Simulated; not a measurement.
```sh
dft run in.yaml --threads 2 --pin off --events-out ev --progress --plain --max-ram 4352MiB
```

```yaml
crystal:
  periodic: [false, false, false]
  atoms:
    - {symbol: F, position_ang: [-2.940347, 3.624872, 1.623994]}
    - {symbol: C, position_ang: [-1.891283, 3.260748, 2.360816]}
    - {symbol: F, position_ang: [-1.476181, 2.141517, 1.773164]}
    - {symbol: H, position_ang: [6.341759, -11.758901, -6.119625]}
basis:
  gaussian: {orbitals: "def2-TZVPPD.json"}
total_charge: -1
hamiltonian: {xc: pbe, dispersion: d4}
```

Work out the structure from the coordinates.

Formula CHF₂⁻. Judged by distances it falls into 2 fragments: CF2, H. Coordination: 1 C bent.

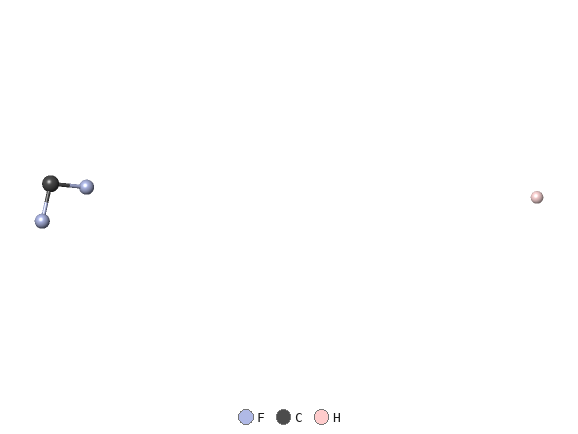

Timing: the PBE-D4/def2-TZVPPD run behind this (4 atoms in its input) took 0.85 s of wall time on 2 threads of AMD EPYC 7B13. The host was shared, and the program was a development build.
